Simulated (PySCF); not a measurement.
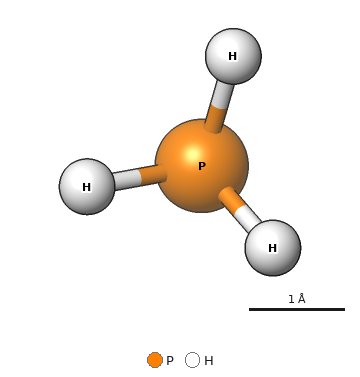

**Figure 1.** The structure as given in the input (ball-and-stick view, seen at a tilt). Bond lengths as drawn: H–P 1.42 Å.

## Run report: PH3, single-point calculation

The run: single-point calculation of PH3, multiplicity 3. Method and program: RPA (PBE)/aug-cc-pVTZ, UKS (PySCF 2.14.0).

The geometry is that of the parent species in another charge or spin state. The geometry comes from this level: PBE0-D4/def2-TZVP.

**The input (calc.py)**
```python
from pyscf import gto, dft
from pyscf.gw.urpa import URPA

mol = gto.M(
    atom='mol.xyz',
    basis='aug-cc-pvtz',
    max_memory=1860,
    spin=2,
    verbose=3,
)

mf = dft.UKS(mol)
mf.xc = 'pbe'
mf.grids.level = 5
mf.conv_tol = 1e-10
mf.kernel()
if not mf.converged:
    mf = mf.newton().run(mf.mo_coeff, mf.mo_occ)

rpa = URPA(mf, frozen=5)
rpa.kernel()
e_exx = mf.to_hf().energy_tot(mf.make_rdm1())
e_tot = e_exx + rpa.e_corr
print('E = %.10f Eh' % e_tot)
```

**File mol.xyz**
```
4

P      0.346000    -0.326500    -0.332800
H      0.630900    -0.034000     1.027000
H     -1.005500    -0.663000    -0.057200
H      0.028700     1.023500    -0.636900
```

Launched with:
```bash
OMP_NUM_THREADS=1 python calc.py
```

**The program's output**
```
WARN: HOMO -0.0356252622960655 >= LUMO -0.286957825559719

WARN: HOMO -0.059148061769815 >= LUMO -0.257015998013184

WARN: HOMO -0.0556754045913378 >= LUMO -0.240920289682779

WARN: HOMO -0.0569602433286392 >= LUMO -0.240767823048974

WARN: HOMO -0.0579494365709209 >= LUMO -0.241582975263735

WARN: HOMO -0.0587734764926482 >= LUMO -0.239967819119697

WARN: HOMO -0.0601651264654936 >= LUMO -0.241247691817644

WARN: HOMO -0.0598914300748739 >= LUMO -0.240730163259582

WARN: HOMO -0.0599310423074502 >= LUMO -0.240757445356052

WARN: HOMO -0.0599264646676204 >= LUMO -0.240731017803669

WARN: HOMO -0.0599529546623153 >= LUMO -0.240734180078277

WARN: HOMO -0.0599558466464202 >= LUMO -0.240736573232826

WARN: HOMO -0.0599547156587401 >= LUMO -0.240726631857144

WARN: HOMO -0.0599486970282965 >= LUMO -0.240725509630606

WARN: HOMO -0.0599495407143222 >= LUMO -0.240727152201791

WARN: HOMO -0.0599491383075424 >= LUMO -0.240726542851475

WARN: HOMO -0.0599492292759696 >= LUMO -0.240726706800221

converged SCF energy = -342.774785942721  <S^2> = 2.005192  2S+1 = 3.0034593
E(URPA) = -342.596882377063  E_corr = -0.325853016727248  E_hf = -342.271029360336
E = -342.5988192235 Eh
```

**Summary**

| quantity | value |
| --- | --- |
| outcome | converged |
| total energy | −342.598819 hartree |
| SCF energy | −342.774786 hartree |
| correlation energy | −0.325853 hartree |
| basis functions | 119 |
| ⟨S²⟩ | 2.005 |
| hardware | 1 thread of Arm Neoverse V2, 24 GiB of memory available, shared host |
| wall time | 23 s |
| peak memory | 0.63 GiB |
